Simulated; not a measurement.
# Band gap in an electric field: 1T-BiSeBr bilayer, AA

Runs of 1T-BiSeBr bilayer, AA, by PBE; each point is a run of its own. Spin–orbit coupling is left out, which changes the bands of Bi strongly.

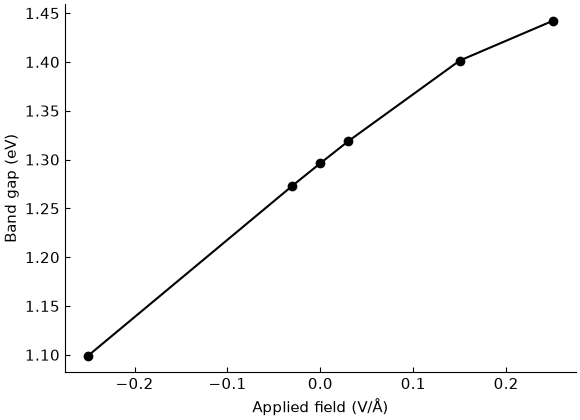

Without a field the gap is 1.30 eV; at -0.25 V/Å it is 1.10 eV.

| Applied field (V/Å) | Band gap (eV) |
| --- | --- |
| −0.25 | 1.10 |
| −0.03 | 1.27 |
| 0 | 1.30 |
| 0.03 | 1.32 |
| 0.15 | 1.40 |
| 0.25 | 1.44 |

Unless a measurement is named, the values are calculated.

Wall times in the study that this comes from, which may hold more runs than are used here (PBE-D3(BJ), BiSeBr, 6 atoms, k-mesh 12×12×1, cutoff 420 eV), all on 4 threads of Intel Xeon Platinum 8488C (Sapphire Rapids), shared host:

| run | runs | wall time |
| --- | --- | --- |
| SCF, bands and DOS | 2 | 25 to 26 s each |
| SCF and bands | 4 | 11 to 18 s each |
